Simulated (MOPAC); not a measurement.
# One shape, several levels: C3H7Br (1-bromopropane)

Aim: a comparison of 6 runs (MNDO, PM3, RM1, PM6, PM6-ORG, PM7) of C3H7Br (1-bromopropane). 

Program for the calculation: MOPAC 23.2.5.

6 further runs of the same task are left out: 6 set aside as unsound or not needed.

## Step 1: The structure to begin with

C3H7Br has 11 atoms, charge 0, and is taken as a singlet. SMILES: `CCCBr`. Geometry: a rough force-field guess. This is one conformer, not always the lowest.

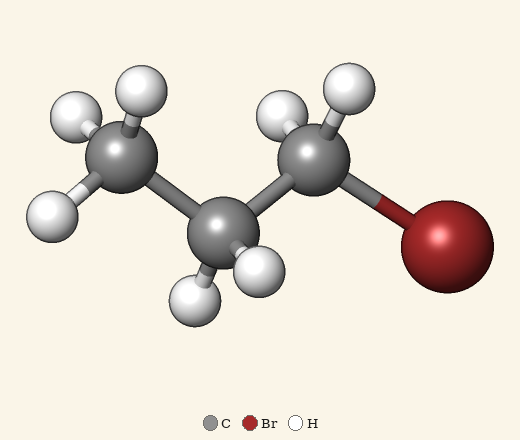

The structure, seen from a chosen angle (carbon grey, bromine red, hydrogen white).

## Step 2: Energy and gradient at MNDO (run 1)

c3h7br.mop

```
MNDO 1SCF BONDS DISP GRADIENTS AUX(PRECISION=6) THREADS=1
C3H7Br

C -0.001000 1 1.296200 1 -0.055300 1
C -0.574800 1 -0.089000 1 -0.106200 1
C 0.511400 1 -1.083900 1 0.130500 1
Br -0.094100 1 -2.885500 1 0.082700 1
H -0.863100 1 2.040800 1 -0.266400 1
H 0.389200 1 1.588100 1 0.907500 1
H 0.741800 1 1.502300 1 -0.830500 1
H -1.320900 1 -0.183300 1 0.641700 1
H -1.032500 1 -0.255000 1 -1.038700 1
H 1.324700 1 -1.029700 1 -0.598300 1
H 0.984700 1 -0.958000 1 1.153600 1
```

The run is started by

```console
$ mopac c3h7br.mop
```

c3h7br.out:

```text
MOPAC v23.2.5
MNDO CALCULATION RESULTS
[...]
           Empirical Formula: C3 H7 Br  =    11 atoms
      MOLECULAR POINT GROUP   :   Cs
[...]
     SCF FIELD WAS ACHIEVED
[...]
                              SUM =        -14.49141 KCAL/MOL = FINAL HEAT OF FORMATION
          TOTAL ENERGY            =       -831.36193 EV
          ELECTRONIC ENERGY       =      -2490.49976 EV
          CORE-CORE REPULSION     =       1659.13783 EV
          COSMO AREA              =        120.75 SQUARE ANGSTROMS
          COSMO VOLUME            =        107.73 CUBIC ANGSTROMS
          GRADIENT NORM           =        143.70110          =       43.32751 PER ATOM
          IONIZATION POTENTIAL    =         11.446622 EV
          HOMO LUMO ENERGIES (EV) =        -11.447  0.516
          NO. OF FILLED LEVELS    =         13
          MOLECULAR WEIGHT        =        122.9923         POINT GROUP:  Cs
[...]
                             CARTESIAN COORDINATES
   1    C       -0.001000000     1.296200000    -0.055300000
   2    C       -0.574800000    -0.089000000    -0.106200000
   3    C        0.511400000    -1.083900000     0.130500000
   4   Br       -0.094100000    -2.885500000     0.082700000
   5    H       -0.863100000     2.040800000    -0.266400000
   6    H        0.389200000     1.588100000     0.907500000
   7    H        0.741800000     1.502300000    -0.830500000
   8    H       -1.320900000    -0.183300000     0.641700000
   9    H       -1.032500000    -0.255000000    -1.038700000
  10    H        1.324700000    -1.029700000    -0.598300000
  11    H        0.984700000    -0.958000000     1.153600000
           Empirical Formula: C3 H7 Br  =    11 atoms
[...]
              NET ATOMIC CHARGES AND DIPOLE CONTRIBUTIONS
  ATOM NO.   TYPE          CHARGE      No. of ELECS.   s-Pop       p-Pop
    1          C           0.017949        3.9821     1.21586     2.76619
    2          C          -0.021915        4.0219     1.18892     2.83300
    3          C           0.043463        3.9565     1.24056     2.71597
    4         Br          -0.149193        7.1492     1.98877     5.16043
    5          H          -0.010362        1.0104     1.01036
    6          H           0.004546        0.9955     0.99545
    7          H           0.002692        0.9973     0.99731
    8          H           0.024766        0.9752     0.97523
    9          H           0.026663        0.9733     0.97334
   10          H           0.032091        0.9679     0.96791
   11          H           0.029300        0.9707     0.97070
 DIPOLE           X         Y         Z       TOTAL
 POINT-CHG.     0.349     1.567     0.010     1.606
 HYBRID         0.067     0.124     0.005     0.141
 SUM            0.416     1.691     0.016     1.742
[...]
 * JOB ENDED NORMALLY *
[...]
```

Wall time 0.04 s (1 thread of Arm Neoverse N1, shared host).

## Step 3: Energy and forces at PM3 (run 2)

job.mop

```
DISP BONDS GRADIENTS 1SCF PM3 AUX(PRECISION=6) T=10M THREADS=1
C3H7Br gradient

C     -0.001000 +1     1.296200 +1    -0.055300 +1
C     -0.574800 +1    -0.089000 +1    -0.106200 +1
C      0.511400 +1    -1.083900 +1     0.130500 +1
Br    -0.094100 +1    -2.885500 +1     0.082700 +1
H     -0.863100 +1     2.040800 +1    -0.266400 +1
H      0.389200 +1     1.588100 +1     0.907500 +1
H      0.741800 +1     1.502300 +1    -0.830500 +1
H     -1.320900 +1    -0.183300 +1     0.641700 +1
H     -1.032500 +1    -0.255000 +1    -1.038700 +1
H      1.324700 +1    -1.029700 +1    -0.598300 +1
H      0.984700 +1    -0.958000 +1     1.153600 +1
```

The run is started by

```console
$ mopac job.mop
```

job.out:

```text
MOPAC v23.2.5
PM3 CALCULATION RESULTS
[...]
           Empirical Formula: C3 H7 Br  =    11 atoms
      MOLECULAR POINT GROUP   :   Cs
[...]
     SCF FIELD WAS ACHIEVED
[...]
                              SUM =         -9.98985 KCAL/MOL = FINAL HEAT OF FORMATION
          TOTAL ENERGY            =       -817.38262 EV
          ELECTRONIC ENERGY       =      -2464.20775 EV
          CORE-CORE REPULSION     =       1646.82513 EV
          COSMO AREA              =        120.75 SQUARE ANGSTROMS
          COSMO VOLUME            =        107.73 CUBIC ANGSTROMS
          GRADIENT NORM           =        117.05245          =       35.29264 PER ATOM
          IONIZATION POTENTIAL    =         10.885974 EV
          HOMO LUMO ENERGIES (EV) =        -10.886  0.027
          NO. OF FILLED LEVELS    =         13
          MOLECULAR WEIGHT        =        122.9923         POINT GROUP:  Cs
[...]
                             CARTESIAN COORDINATES
   1    C       -0.001000000     1.296200000    -0.055300000
   2    C       -0.574800000    -0.089000000    -0.106200000
   3    C        0.511400000    -1.083900000     0.130500000
   4   Br       -0.094100000    -2.885500000     0.082700000
   5    H       -0.863100000     2.040800000    -0.266400000
   6    H        0.389200000     1.588100000     0.907500000
   7    H        0.741800000     1.502300000    -0.830500000
   8    H       -1.320900000    -0.183300000     0.641700000
   9    H       -1.032500000    -0.255000000    -1.038700000
  10    H        1.324700000    -1.029700000    -0.598300000
  11    H        0.984700000    -0.958000000     1.153600000
           Empirical Formula: C3 H7 Br  =    11 atoms
[...]
              NET ATOMIC CHARGES AND DIPOLE CONTRIBUTIONS
  ATOM NO.   TYPE          CHARGE      No. of ELECS.   s-Pop       p-Pop
    1          C          -0.116310        4.1163     1.14110     2.97521
    2          C          -0.096208        4.0962     1.13779     2.95842
    3          C          -0.067303        4.0673     1.19508     2.87222
    4         Br          -0.112572        7.1126     1.96289     5.14969
    5          H           0.036146        0.9639     0.96385
    6          H           0.045909        0.9541     0.95409
    7          H           0.045502        0.9545     0.95450
    8          H           0.063603        0.9364     0.93640
    9          H           0.064910        0.9351     0.93509
   10          H           0.068235        0.9318     0.93177
   11          H           0.068088        0.9319     0.93191
 DIPOLE           X         Y         Z       TOTAL
 POINT-CHG.     0.281     1.474     0.019     1.501
 HYBRID         0.081     0.178     0.006     0.195
 SUM            0.361     1.652     0.024     1.691
[...]
 * JOB ENDED NORMALLY *
[...]
```

Run time: 0.04 s. Hardware: 1 thread of Arm Neoverse N1, shared host.

Runs 3 to 5 aren't shown in full; the table further down has their settings and results.

## Step 4: Energy and forces at PM7 (run 6)

job.mop

```
PM7 1SCF DISP GRADIENTS BONDS AUX(PRECISION=9) THREADS=1
C3H7Br, PM7

C -0.001000 1 1.296200 1 -0.055300 1
C -0.574800 1 -0.089000 1 -0.106200 1
C 0.511400 1 -1.083900 1 0.130500 1
Br -0.094100 1 -2.885500 1 0.082700 1
H -0.863100 1 2.040800 1 -0.266400 1
H 0.389200 1 1.588100 1 0.907500 1
H 0.741800 1 1.502300 1 -0.830500 1
H -1.320900 1 -0.183300 1 0.641700 1
H -1.032500 1 -0.255000 1 -1.038700 1
H 1.324700 1 -1.029700 1 -0.598300 1
H 0.984700 1 -0.958000 1 1.153600 1
```

The run is started by

```console
$ mopac job.mop
```

job.out, cut to the lines that bear on the results:

```text
MOPAC v23.2.5
PM7 CALCULATION RESULTS
[...]
           Empirical Formula: C3 H7 Br  =    11 atoms
      MOLECULAR POINT GROUP   :   Cs
[...]
     SCF FIELD WAS ACHIEVED
[...]
                              SUM =        -13.33146 KCAL/MOL = FINAL HEAT OF FORMATION
          TOTAL ENERGY            =       -685.62947 EV
          ELECTRONIC ENERGY       =      -2331.30466 EV
          CORE-CORE REPULSION     =       1645.67520 EV
          COSMO AREA              =        120.75 SQUARE ANGSTROMS
          COSMO VOLUME            =        107.73 CUBIC ANGSTROMS
          GRADIENT NORM           =        104.14431          =       31.40069 PER ATOM
          IONIZATION POTENTIAL    =         10.013570 EV
          HOMO LUMO ENERGIES (EV) =        -10.014  0.910
          NO. OF FILLED LEVELS    =         13
          MOLECULAR WEIGHT        =        122.9923         POINT GROUP:  Cs
[...]
                             CARTESIAN COORDINATES
   1    C       -0.001000000     1.296200000    -0.055300000
   2    C       -0.574800000    -0.089000000    -0.106200000
[...]
              NET ATOMIC CHARGES AND DIPOLE CONTRIBUTIONS
  ATOM NO.   TYPE          CHARGE      No. of ELECS.   s-Pop       p-Pop       d-Pop
    1          C          -0.441474        4.4415     1.05128     3.39019
    2          C          -0.254925        4.2549     1.03174     3.22319
    3          C          -0.251865        4.2519     1.08949     3.16238
    4         Br          -0.117496        7.1175     1.95224     5.16106     0.00420
    5          H           0.153391        0.8466     0.84661
    6          H           0.145769        0.8542     0.85423
    7          H           0.147784        0.8522     0.85222
    8          H           0.148287        0.8517     0.85171
    9          H           0.147906        0.8521     0.85209
   10          H           0.158647        0.8414     0.84135
   11          H           0.163975        0.8360     0.83602
 DIPOLE           X         Y         Z       TOTAL
 POINT-CHG.     0.414     2.131     0.064     2.172
 HYBRID         0.059     0.078     0.002     0.098
 SUM            0.473     2.209     0.066     2.260
[...]
 * JOB ENDED NORMALLY *
[...]
```

It took 0.04 s on 1 thread of Arm Neoverse N1, shared host.

## Step 5: The series

```csv
run,level,heat of formation (kcal/mol),dipole moment (D),HOMO energy (eV),LUMO energy (eV),wall time
1,MNDO,-14.49,1.74,-11.45,0.52,0.04 s
2,PM3,-9.99,1.69,-10.89,0.03,0.04 s
3,RM1,-12.18,1.72,-10.33,0.55,0.04 s
4,PM6,-12.24,2.01,-10.38,0.21,0.05 s
5,PM6-ORG,-13.14,2.05,-9.89,1.11,0.04 s
6,PM7,-13.33,2.26,-10.01,0.91,0.04 s
```

## Step 6: Summary of results

| quantity | value |
| --- | --- |
| run 6: total energy | -25.19642 Eh |
| run 6: dipole moment | 2.26 D |
| run 6: HOMO energy | -10.01 eV |
| run 6: LUMO energy | 0.91 eV |
| run 6: HOMO–LUMO gap | 10.92 eV |
| run 6: dispersion energy | -1.99 kJ/mol |
| run 6: heat of formation at this unrelaxed shape | -13.3 kcal/mol |
| run 6: largest force on an atom | 2.464 eV/Å |

The dipole moment (its size) runs from 1.69 D (PM3) to 2.26 D (PM7). The HOMO–LUMO gap runs from 10.59 eV (PM6) to 11.96 eV (MNDO). Force-field and semi-empirical energies have zeros of their own, so their totals don't compare. All runs together took 0.25 s, the longest 0.05 s.
